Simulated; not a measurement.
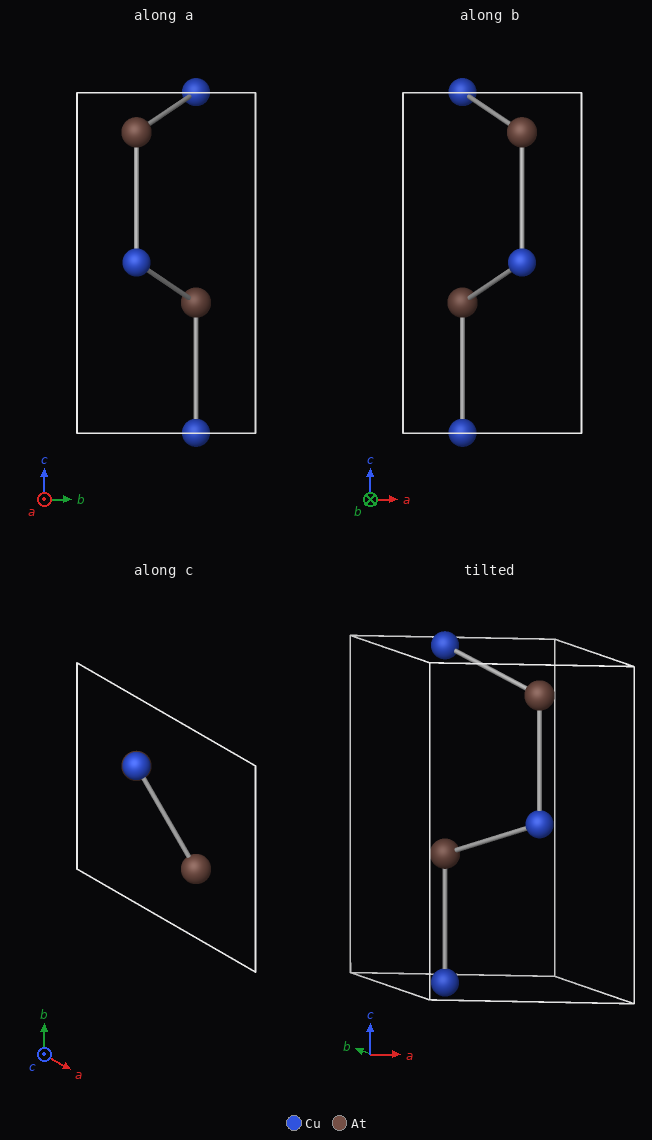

The crystal in a ball-and-stick representation, seen along the a axis, along the b axis, along the c axis and slightly off an axis. Lines trace the edges of the conventional unit cell.

Lattice parameters: a = 4.612 Å, b = 4.612 Å, c = 7.621 Å, α = 90.00°, β = 90.00°, γ = 120.00°.

Question: Convert the drawing into a table of Wyckoff sites, with free fractional coordinates to two decimals.

Answer: Space group P6_3mc (No. 186).
```tsv
atom	site	x	y	z
Cu	2b	0.3333	0.6667	0.00
At	2b	0.3333	0.6667	0.38
```

The structure comes from a structure type filled with these elements by a generator (whether the compound takes this form wasn't checked). It was relaxed with the program, DFT PBEsol, scalar-relativistic, plane waves, PAW under a constraint or pressure on the cell, so some stress remains.

At this level of theory the cell isn't at rest (stretched, at -5 GPa), so its distances can differ from those at equilibrium, the more so the softer the solid.

A run of the PBEsol fixed-volume relaxation behind this (4 atoms in its input) took 7.3 s of wall time on 4 threads of Arm Neoverse V2. The host was shared, so the time is rough. The program was a development build.
